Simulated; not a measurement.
# KGe7: a trial structure relaxed, part 2 of 2

The task: take a trial cell of KGe7 to zero force and stress.

DFT PBE, scalar-relativistic, plane waves, PAW. The steps go on from the part before.

## Step 4: Relaxation on the finer mesh

The end of the coarse run is made exact in the group found at a tolerance of 0.06 Å and reduced to its primitive cell.

The input, input.yaml:

```yaml
crystal:
  lattice:
    - [7.8158251694, 0.0, 0.0]
    - [-3.9079125847, 6.7687031483, 0.0]
    - [0.0, 0.0, 5.8816203505]
  atoms:
    - { symbol: K, position: [0.0, 0.0, 0.0] }
    - { symbol: Ge, position: [0.7749128925, 0.2250871075, 0.0] }
    - { symbol: Ge, position: [0.7749128925, 0.549825785, 0.0] }
    - { symbol: Ge, position: [0.450174215, 0.2250871075, 0.0] }
    - { symbol: Ge, position: [0.2250871075, 0.7749128925, 0.0] }
    - { symbol: Ge, position: [0.2250871075, 0.450174215, 0.0] }
    - { symbol: Ge, position: [0.549825785, 0.7749128925, 0.0] }
    - { symbol: Ge, position: [0.0, 0.0, 0.5] }
basis:
  ecutwfc: 420
kpoints:
  mp_grid: { grid: [6, 6, 6] }
hamiltonian:
  xc: pbe
scf:
  occupations: { method: gaussian, width: 0.1 }
output:
  forces: true
  stress: true
  eigenvalues: true
relax:
  adjacent_minimum: "off"
  f_tol: 0.01
  max_steps: 80
  cell: { stress_tol: 0.05 }
```

Launch:

```
> dft run input.yaml --threads 1 --pin off --max-ram 2048MiB --backend cpu --events-out ev --progress --plain --runs-dir out
```

Log, cut to the lines that bear on the results:

```text
Warning: RAYON_NUM_THREADS=1 ignored (pool sized by the plan → 1); use --threads N
[...]
Pseudopotentials: kind: paw
Pseudopotential: K, paw, valence charge 9, recommended cutoff 420 eV (normal), K.paw
Pseudopotential: Ge, paw, valence charge 14, recommended cutoff 420 eV (normal), Ge.paw
Functional definition: PBE
[...]
Crystal: 8 atoms, lattice volume = 311.155 Å³
Basis set: ecut = 420 eV, 6073 PW (Γ), exchange–correlation on 108×108×80 points (8 copies of the dense FFT grid, shifted against one another)
Bands: 65, of which v1, the nominal top of the filled ones, is band 54 counted from 1 (53 counted from 0)
Symmetry: 24 space group operations
Space group: P6/mmm (ITA 191), of the structure as read, at distance tolerance 6.8e-5 Å
k-points: 28 of 216
[...]
SCF iter   1: F=—  HF=-31594.725800 eV  |F-HF|=—  |Δ(HF+E_count)|=         —  Δρ=1.69e-3  dr2=1.32e-2  ethr=1.77e-3  ⟨swp⟩=8.3  Hψ=6745  notcnv=0
[...]
  cell:  # Å, volume = 307.0332 Å³
    - [7.751092844849957, 0.0, 2.9618402298166394e-34]
    - [-3.8755464224249785, 6.712643310731856, 6.031658508813892e-35]
    - [2.7860813466540463e-34, 1.5323447406597255e-34, 5.901044201949983]
  atoms:
    - { symbol: K, position: [-2.8711526020008505e-20, -9.210276112324195e-20, 1.6361784415265283e-35] }
    - { symbol: Ge, position: [0.7761541877276117, 0.22384581227238826, -3.154786536407857e-34] }
    - { symbol: Ge, position: [0.7761541877276117, 0.5523083754552236, -4.109845743969921e-34] }
    - { symbol: Ge, position: [0.4476916245447765, 0.22384581227238826, -3.509522813502338e-34] }
    - { symbol: Ge, position: [0.2238458122723882, 0.7761541877276117, 3.803501975830037e-34] }
    - { symbol: Ge, position: [0.22384581227238826, 0.4476916245447765, 2.8757301741983167e-34] }
    - { symbol: Ge, position: [0.5523083754552236, 0.7761541877276117, 3.6397775402479686e-34] }
    - { symbol: Ge, position: [-2.8711526020008493e-20, -9.210276112324196e-20, 0.5] }
```

Run time: 1.8 min. Hardware: 1 thread of Intel Xeon Platinum 8488C (Sapphire Rapids), shared host; peak memory 0.81 GiB.

Step by step:

```csv
step,energy from step 1 (eV/cell),largest force component (eV/Å),pressure (GPa),volume (Å³)
1,0.0000,0.0774,-0.18,311.16
2,-0.0105,0.0307,0.06,306.71
3,-0.0107,0.0003,0.00,307.03
4,-0.0104,0.0003,0.00,307.03
```

Step 1 is the start. Step 4 repeats the geometry before it on a plane-wave basis chosen anew for that cell, so its energy need not be comparable with the rows above.

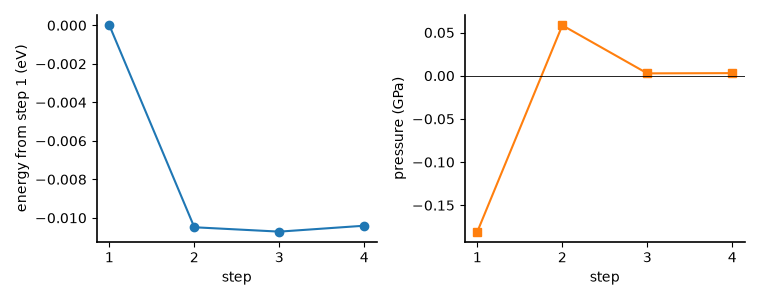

Energy and pressure along the relaxation.

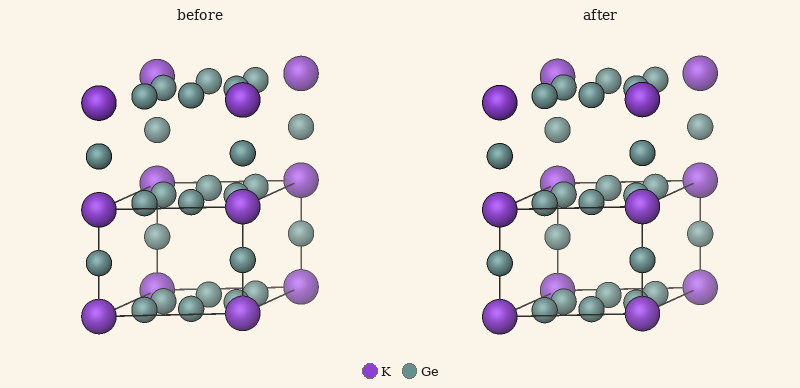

The structure before (left) and after (right) the relaxation, drawn at the same scale. The change is too small to see at this scale.

|  | before | after | change |
| --- | --- | --- | --- |
| a (Å) | 7.816 | 7.751 | -0.8 % |
| b (Å) | 7.816 | 7.751 | -0.8 % |
| c (Å) | 5.882 | 5.901 | +0.3 % |
| volume (Å³/atom) | 38.89 | 38.38 | -1.3 % |
| shortest distance (Å) | 2.538 | 2.546 | +0.3 % |
| space group (0.01 Å) | P6/mmm | P6/mmm | same |

The run keeps the 24 symmetry operations of the start, so it could not have lowered the symmetry.

## Step 5: Changing settings: n_extra_bands 4, preconditioner ldos, chi_scale 0.1

Edit input.yaml of step 4 so:

```diff
@@ -22,6 +22,9 @@
   occupations: { method: gaussian, width: 0.1 }
+  n_extra_bands: 4
+  mixing: { preconditioner: ldos }
+  initial_density: { chi_scale: 0.1 }
 output:
   forces: true
+  eigenvalues: true
   stress: true
-  eigenvalues: true
 relax:
```

Launch:

```
> dft run input.yaml --threads 1 --pin off --max-ram 2048MiB --backend cpu --events-out ev --progress --plain --runs-dir out
```

Log, cut to the lines that bear on the results:

```text
Warning: RAYON_NUM_THREADS=1 ignored (pool sized by the plan → 1); use --threads N
scf.n_extra_bands = 4 over 54 filled bands (N_el = 107.0): the run solves 58 bands
[...]
Pseudopotentials: kind: paw
Pseudopotential: K, paw, valence charge 9, recommended cutoff 420 eV (normal), K.paw
Pseudopotential: Ge, paw, valence charge 14, recommended cutoff 420 eV (normal), Ge.paw
Functional definition: PBE
[...]
Crystal: 8 atoms, lattice volume = 311.155 Å³
Basis set: ecut = 420 eV, 6073 PW (Γ), exchange–correlation on 108×108×80 points (8 copies of the dense FFT grid, shifted against one another)
Bands: 58, of which v1, the nominal top of the filled ones, is band 54 counted from 1 (53 counted from 0)
Symmetry: 24 space group operations
Space group: P6/mmm (ITA 191), of the structure as read, at distance tolerance 6.8e-5 Å
k-points: 28 of 216
[...]
  cell:  # Å, volume = 307.0331 Å³
    - [7.751091279167516, 2.5175641953441436e-33, 4.072530315997879e-34]
    - [-3.875545639583758, 6.712641954811089, -1.2346936326952054e-34]
    - [2.7860813466540463e-34, 9.751284713289163e-35, 5.901044692589342]
  atoms:
    - { symbol: K, position: [-3.1891989070445986e-20, -3.6040210874312055e-20, 9.000413750728665e-35] }
    - { symbol: Ge, position: [0.7761542165405492, 0.22384578345945075, 1.545198326243655e-33] }
    - { symbol: Ge, position: [0.7761542165405492, 0.5523084330810984, 7.1566118596117684e-34] }
    - { symbol: Ge, position: [0.44769156691890144, 0.22384578345945075, 4.728032731811093e-34] }
    - { symbol: Ge, position: [0.2238457834594508, 0.7761542165405493, -1.2544895222097088e-33] }
    - { symbol: Ge, position: [0.22384578345945075, 0.4476915669189015, -6.8418273826550515e-34] }
    - { symbol: Ge, position: [0.5523084330810986, 0.7761542165405493, -9.215831698595037e-34] }
    - { symbol: Ge, position: [-3.1891989070446046e-20, -3.6040210874312146e-20, 0.5] }
```

It took 1.7 min on 1 thread of Intel Xeon Platinum 8488C (Sapphire Rapids), shared host; peak memory 0.78 GiB.

| run | ending | energy change | pressure (GPa) | gap (eV) | force (eV/Å) | cycles | time |
| --- | --- | --- | --- | --- | --- | --- | --- |
| step 4 | converged | 0 | 0.0 | 0.00 | 0.00 | - | 1.8 min |
| variant | converged | 0.0 meV/atom | 0.0 | 0.00 | 0.00 | - | 1.7 min |

With the changed band count, mixing and start the energy agrees within 0.5 meV/atom.

## Step 6: What came out

This closing draws on all 2 parts. Changes of volume or cell count from the first structure of part 1.

```
                              quantity                                                                       value
symmetry at the end (tolerance 0.05 Å)                                                space group P6/mmm (No. 191)
                     conventional cell  a = 7.751 Å, b = 7.751 Å, c = 5.901 Å, α = 90.00°, β = 90.00°, γ = 120.00°
                                volume                                                               38.38 Å³/atom
              energy over the elements                                                               +0.99 eV/atom
                       gap on the mesh                                                                none (metal)
```

What this shows: The space group P6/mmm (No. 191) is kept, and the volume per atom grows by 85.6 % from the first guess. The formation energy is positive, so the separate elements lie lower. No finished test with a distortion of lower symmetry is shown, so the end may be a saddle point. Where forces pass 15 eV/Å atoms stand far too close, the PAW spheres overlap strongly and those numbers are rough.
